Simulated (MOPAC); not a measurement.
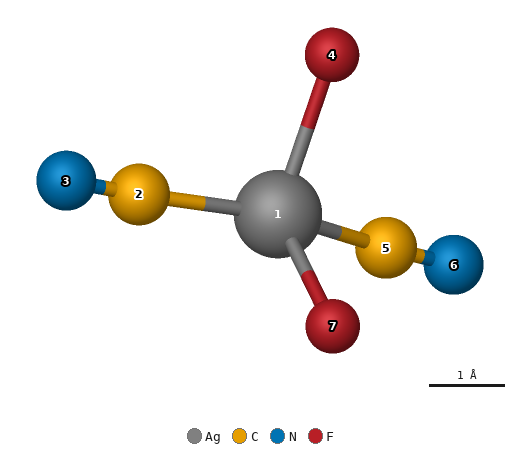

Fig. 1: The structure (ball-and-stick view, seen at a tilt; atoms are numbered from 1 in the order of the input). Sticks mark near contacts. Bond lengths as drawn: Ag–C 2.07 Å, Ag–F 2.30 Å and C–N 1.16 Å.

# Energy and gradient calculation of C₂AgF₂N₂ (charge −2)

System: C₂AgF₂N₂, charge −2, multiplicity 2.
Method: PM7, unrestricted, dispersion built in (MOPAC 23.2.5).

The geometry comes from this level: GFN2-xTB.

**Input (job.mop)**
```
DISP 1SCF DOUBLET GRADIENTS UHF BONDS CHARGE=-2 PM7 AUX(PRECISION=6) THREADS=1
PM7 gradient

Ag    -0.035120 1     0.033040 1     0.131610 1
C      1.816370 1    -0.098790 1     1.057500 1
N      2.899810 1    -0.199030 1     1.451810 1
F      0.592670 1     1.643250 1    -1.392940 1
C     -2.077100 1     0.303520 1    -0.117640 1
N     -3.194850 1     0.416630 1    -0.394380 1
F     -0.001770 1    -2.098610 1    -0.735960 1
```

Run on 1 thread of Arm Neoverse N1, 90 GiB of memory available, shared host.

Command:
```bash
mopac job.mop
```

**Log**
```
MOPAC v23.2.5
PM7 CALCULATION RESULTS

 *  PM7        - The PM7 Hamiltonian to be used
 *  DOUBLET    - SPIN STATE DEFINED AS A DOUBLET
 *  UHF        - UNRESTRICTED HARTREE-FOCK CALCULATION
 *
 *
 *
 *                 CHARGE ON SYSTEM = -2
 *
 *
 *
 *  1SCF       - DO 1 SCF AND THEN STOP
 *  THREADS=1  - MULTI-THREADING NOT USED
 *  AUX        - OUTPUT AUXILIARY INFORMATION
 *  GRADIENTS  - ALL GRADIENTS TO BE PRINTED
 *  DISP       - PRINT DISPERSION AND HYDROGEN BOND ENERGIES
 *  BONDS      - FINAL BOND-ORDER MATRIX TO BE PRINTED
DISP 1SCF DOUBLET GRADIENTS UHF BONDS CHARGE=-2 PM7 AUX(PRECISION=6) THREADS=1
 PM7 gradient

   ATOM   CHEMICAL          X               Y               Z
  NUMBER   SYMBOL      (ANGSTROMS)     (ANGSTROMS)     (ANGSTROMS)

     1      Ag         -0.03512000  *   0.03304000  *   0.13161000  *
     2       C          1.81637000  *  -0.09879000  *   1.05750000  *
     3       N          2.89981000  *  -0.19903000  *   1.45181000  *
     4       F          0.59267000  *   1.64325000  *  -1.39294000  *
     5       C         -2.07710000  *   0.30352000  *  -0.11764000  *
     6       N         -3.19485000  *   0.41663000  *  -0.39438000  *
     7       F         -0.00177000  *  -2.09861000  *  -0.73596000  *

          CARTESIAN COORDINATES

    NO.       ATOM           X           Y           Z

     1        Ag         -0.0351      0.0330      0.1316
     2         C          1.8164     -0.0988      1.0575
     3         N          2.8998     -0.1990      1.4518
     4         F          0.5927      1.6433     -1.3929
     5         C         -2.0771      0.3035     -0.1176
     6         N         -3.1949      0.4166     -0.3944
     7         F         -0.0018     -2.0986     -0.7360

           Empirical Formula: C2 N2 Ag F2  =     7 atoms

      MOLECULAR POINT GROUP   :   C2v

 DOUBLET STATE CALCULATION

          UHF CALCULATION, NO. OF ALPHA ELECTRONS =   23
                           NO. OF BETA  ELECTRONS =   22

 -------------------------------------------------------------------------------
 DISP 1SCF DOUBLET GRADIENTS UHF BONDS CHARGE=-2 PM7 AUX(PRECISION=6) THREADS=1
 PM7 gradient

     1SCF WAS SPECIFIED, SO BFGS WAS NOT USED
     SCF FIELD WAS ACHIEVED

                              PM7 CALCULATION

          FINAL HEAT OF FORMATION =         92.07321 KCAL/MOL =     385.23431 KJ/MOL

          TOTAL ENERGY            =     -48127.46804 KCAL/MOL = ELECTRONIC ENERGY + CORE-CORE REPULSION
          ENERGY OF ATOMS         =      48220.19578 KCAL/MOL
                              SUM =         92.72774 KCAL/MOL
          DISPERSION ENERGY       =         -0.65453 KCAL/MOL
                              SUM =         92.07321 KCAL/MOL = FINAL HEAT OF FORMATION

          TOTAL ENERGY            =      -2087.00454 EV
          ELECTRONIC ENERGY       =      -5552.86589 EV
          CORE-CORE REPULSION     =       3465.86135 EV
          COSMO AREA              =        153.96 SQUARE ANGSTROMS
          COSMO VOLUME            =        138.69 CUBIC ANGSTROMS

          GRADIENT NORM           =         67.35994          =       25.45966 PER ATOM
          IONIZATION POTENTIAL    =          1.013027 EV
          ALPHA SOMO LUMO (EV)    =         -1.674 10.021
          BETA  SOMO LUMO (EV)    =         -1.013  3.838
          NO. OF ALPHA ELECTRONS  =         23
          NO. OF BETA  ELECTRONS  =         22
          MOLECULAR WEIGHT        =        197.9002         POINT GROUP:  C2v

          MOLECULAR DIMENSIONS (Angstroms)

            Atom       Atom       Distance
            N     6    N     3     6.39784
            F     7    F     4     3.84529
            F     4    N     3     1.68743

          SCF CALCULATIONS        =          1

          WALL-CLOCK TIME         =      0.031 SECONDS
          COMPUTATION TIME        =      0.030 SECONDS

          LARGEST ATOMIC GRADIENTS

          Atom     Label                     Cartesian Gradients           Cartesian Coordinates       |Gradient|
                                           X          Y          Z        X          Y          Z

             6       N                  31.635     -5.210     -1.464   -3.19485    0.41663   -0.39438     32.094
             3       N                 -25.287      0.850    -18.539    2.89981   -0.19903    1.45181     31.366
             5       C                 -24.749      7.131     17.545   -2.07710    0.30352   -0.11764     31.163
             2       C                  10.984      3.008     28.033    1.81637   -0.09879    1.05750     30.258
             1      Ag                   6.652     -4.870    -22.634   -0.03512    0.03304    0.13161     24.089
             4       F                  -0.395     -5.371     -0.498    0.59267    1.64325   -1.39294      5.408
             7       F                   1.160      4.462     -2.443   -0.00177   -2.09861   -0.73596      5.218

       FINAL  POINT  AND  DERIVATIVES

   PARAMETER     ATOM    TYPE            VALUE        GRADIENT
      1          1 Ag    CARTESIAN X    -0.035120      6.651556  KCAL/ANGSTROM
      2          1 Ag    CARTESIAN Y     0.033040     -4.870442  KCAL/ANGSTROM
      3          1 Ag    CARTESIAN Z     0.131610    -22.634277  KCAL/ANGSTROM
      4          2  C    CARTESIAN X     1.816370     10.983926  KCAL/ANGSTROM
      5          2  C    CARTESIAN Y    -0.098790      3.007834  KCAL/ANGSTROM
      6          2  C    CARTESIAN Z     1.057500     28.033479  KCAL/ANGSTROM
      7          3  N    CARTESIAN X     2.899810    -25.287002  KCAL/ANGSTROM
      8          3  N    CARTESIAN Y    -0.199030      0.850037  KCAL/ANGSTROM
      9          3  N    CARTESIAN Z     1.451810    -18.539179  KCAL/ANGSTROM
     10          4  F    CARTESIAN X     0.592670     -0.395014  KCAL/ANGSTROM
     11          4  F    CARTESIAN Y     1.643250     -5.370651  KCAL/ANGSTROM
     12          4  F    CARTESIAN Z    -1.392940     -0.497631  KCAL/ANGSTROM
     13          5  C    CARTESIAN X    -2.077100    -24.748574  KCAL/ANGSTROM
     14          5  C    CARTESIAN Y     0.303520      7.130798  KCAL/ANGSTROM
     15          5  C    CARTESIAN Z    -0.117640     17.544643  KCAL/ANGSTROM
     16          6  N    CARTESIAN X    -3.194850     31.634632  KCAL/ANGSTROM
     17          6  N    CARTESIAN Y     0.416630     -5.209616  KCAL/ANGSTROM
     18          6  N    CARTESIAN Z    -0.394380     -1.463895  KCAL/ANGSTROM
     19          7  F    CARTESIAN X    -0.001770      1.160479  KCAL/ANGSTROM
     20          7  F    CARTESIAN Y    -2.098610      4.462041  KCAL/ANGSTROM
     21          7  F    CARTESIAN Z    -0.735960     -2.443140  KCAL/ANGSTROM

   ATOM   CHEMICAL          X               Y               Z
  NUMBER   SYMBOL      (ANGSTROMS)     (ANGSTROMS)     (ANGSTROMS)

     1      Ag         -0.03512000  *   0.03304000  *   0.13161000  *
     2       C          1.81637000  *  -0.09879000  *   1.05750000  *
     3       N          2.89981000  *  -0.19903000  *   1.45181000  *
     4       F          0.59267000  *   1.64325000  *  -1.39294000  *
     5       C         -2.07710000  *   0.30352000  *  -0.11764000  *
     6       N         -3.19485000  *   0.41663000  *  -0.39438000  *
     7       F         -0.00177000  *  -2.09861000  *  -0.73596000  *

                             CARTESIAN COORDINATES

   1   Ag       -0.035120000     0.033040000     0.131610000
   2    C        1.816370000    -0.098790000     1.057500000
   3    N        2.899810000    -0.199030000     1.451810000
   4    F        0.592670000     1.643250000    -1.392940000
   5    C       -2.077100000     0.303520000    -0.117640000
   6    N       -3.194850000     0.416630000    -0.394380000
   7    F       -0.001770000    -2.098610000    -0.735960000

           Empirical Formula: C2 N2 Ag F2  =     7 atoms

      MOLECULAR POINT GROUP   :   C2v

          ALPHA EIGENVALUES
 -26.95086 -26.65407 -26.61037 -26.46410 -13.48551 -10.28796  -8.99613  -8.57176
  -8.49631  -8.14561  -7.51194  -4.77359  -4.74771  -4.60076  -4.42141  -4.04674
  -3.66716  -3.65027  -3.56505  -3.55260  -3.15731  -2.55758  -1.67424  10.02072
  10.34169  10.47671  10.57361  10.95991  14.85622  15.15956  64.63329  64.81651
  66.08467

           BETA EIGENVALUES
 -26.75818 -26.56655 -25.87547 -25.66557 -13.37843 -10.05757  -8.97358  -8.41564
  -8.35149  -7.99139  -7.11164  -4.71836  -4.68926  -4.45824  -4.37092  -4.10602
  -4.10357  -3.98811  -3.98659  -3.32129  -2.44977  -1.01303   3.83782  10.20788
  10.39526  10.54075  10.62073  11.12253  14.88523  15.19331  64.63270  64.83020
  66.12184

              NET ATOMIC CHARGES AND DIPOLE CONTRIBUTIONS

  ATOM NO.   TYPE          CHARGE      No. of ELECS.   s-Pop       p-Pop       d-Pop
    1         Ag           0.539156       10.4608     0.65710     0.06382     9.73992
    2          C           0.139751        3.8602     1.38319     2.47706
    3          N          -0.735359        5.7354     1.83610     3.89926
    4          F          -0.680578        7.6806     1.99607     5.68451
    5          C           0.139717        3.8603     1.38297     2.47731
    6          N          -0.734243        5.7342     1.83593     3.89832
    7          F          -0.668443        7.6684     1.99606     5.67238
 DIPOLE           X         Y         Z       TOTAL
 POINT-CHG.    -1.164     0.843     4.144     4.386
 HYBRID         0.020    -0.015    -0.068     0.072
 SUM           -1.144     0.828     4.076     4.314

          ATOMIC ORBITAL ELECTRON POPULATIONS

     Atom    s        px        py        pz      x^2-y^2     xz        z^2       yz        xy
    1 Ag   0.65710   0.04930   0.00658   0.00794   1.84966   1.94306   1.97384   1.99738   1.97598
    2  C   1.38319   0.98947   0.72211   0.76548
    3  N   1.83610   1.30643   1.28892   1.30391
    4  F   1.99607   1.97576   1.85470   1.85405
    5  C   1.38297   1.01240   0.72357   0.74134
    6  N   1.83593   1.33823   1.29105   1.26903
    7  F   1.99606   1.99970   1.72533   1.94735

                    (SZ)    =    0.500000
                    (S**2)  =    0.752104

          ATOMIC ORBITAL SPIN POPULATIONS

    Atom   Total    s     px     py     pz   x^2-y^2  xz     z^2    yz     xy
         Atomic
    1 Ag  0.1536  0.016 -0.001 -0.000  0.001  0.097  0.026  0.009  0.000  0.005
    2  C  0.0847  0.035  0.048  0.001  0.000
    3  N  0.0543 -0.000  0.055  0.001 -0.001
    4  F  0.2773  0.000  0.021  0.126  0.129
    5  C  0.0856  0.036  0.046  0.001  0.003
    6  N  0.0548 -0.000  0.038 -0.001  0.018
    7  F  0.2898  0.000  0.000  0.242  0.047

          BONDING CONTRIBUTION OF EACH ALPHA M.O.

  0.3671  0.5893  0.2040  0.0432  0.3368  0.1660  0.1010  0.0044  0.0048  0.1881
  0.2025  0.9129  0.8921  0.8561  0.8388  0.3377  0.0223  0.0015  0.0145  0.0012
  0.3853  0.0441  0.1840 -0.9523 -0.9268 -0.9319 -0.9302 -0.9341 -0.9537 -0.9488
 -0.0105 -0.0119 -0.0975

          BONDING CONTRIBUTION OF EACH BETA  M.O.

  0.5713  0.5876  0.0365  0.0076  0.4905  0.2122  0.0997  0.0113  0.0100  0.2524
  0.3927  0.9142  0.8971  0.8727  0.8389  0.0052  0.0025  0.0034  0.0024  0.6887
  0.5462  0.5998 -1.4270 -0.9322 -0.9262 -0.9316 -0.9295 -0.9230 -0.9361 -0.9234
 -0.0072 -0.0115 -0.0952

            (VALENCIES)   BOND ORDERS

     1 Ag     (1.385)     2  C 0.440     5  C 0.439     7  F 0.144     4  F 0.142     6  N 0.026     3  N 0.026

     2  C     (3.402)     3  N 2.777     1 Ag 0.440     5  C 0.113

     3  N     (2.838)     2  C 2.777     1 Ag 0.026

     4  F     (0.539)     1 Ag 0.142     7  F 0.102

     5  C     (3.403)     6  N 2.777     1 Ag 0.439     2  C 0.113

     6  N     (2.839)     5  C 2.777     1 Ag 0.026

     7  F     (0.555)     1 Ag 0.144     4  F 0.102

 *                    *
 * JOB ENDED NORMALLY *
 *                    *

 TOTAL JOB TIME:             0.04 SECONDS

 == MOPAC DONE ==
```

**Results in brief**

- outcome: converged
- total energy: −76.696002 hartree
- dispersion energy: −0.001043 hartree
- heat of formation: 92.07 kcal/mol
- basis functions: 33
- largest force: 1.392 eV/Å
- ⟨S²⟩: 0.752
- peak memory: 0.074 GiB

**Remarks**

MOPAC's energies along a path are heats of formation.
